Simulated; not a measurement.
# Density of states of liquid Al at 1400 K

Liquid Al at 1400 K. The cell, 138 atoms, is a snapshot of molecular dynamics with a classical force field. Calculated with the PBE functional (a plane-wave cutoff of 420 eV and the Γ point alone). The curves show what each shell contributes.

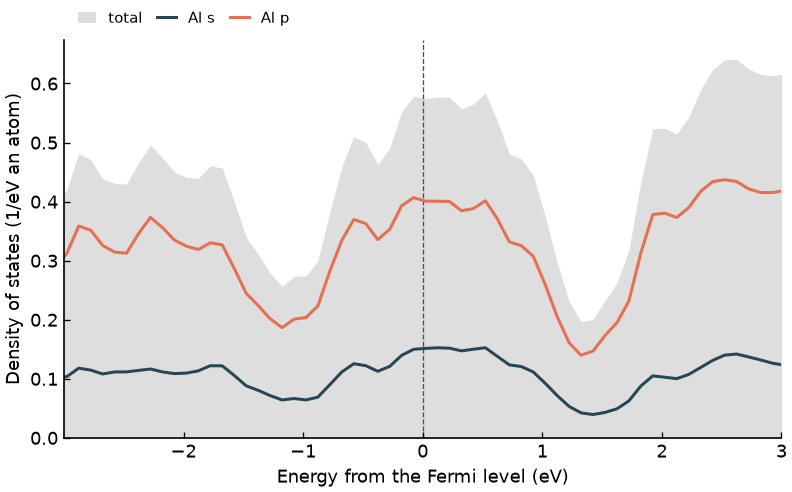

There is no gap: within half an eV of the Fermi level the cell has 0.55 states per eV and atom on average, mostly Al p (about 75 %), then Al s (25 %). Another cell of the same composition would give a somewhat different curve.

Cost of the run (SCF and DOS, PBE, Al, 138 atoms, k-mesh 1×1×1, cutoff 420 eV): 69 s of wall time on 4 threads of AMD EPYC 7R43 (Zen 3), shared host.
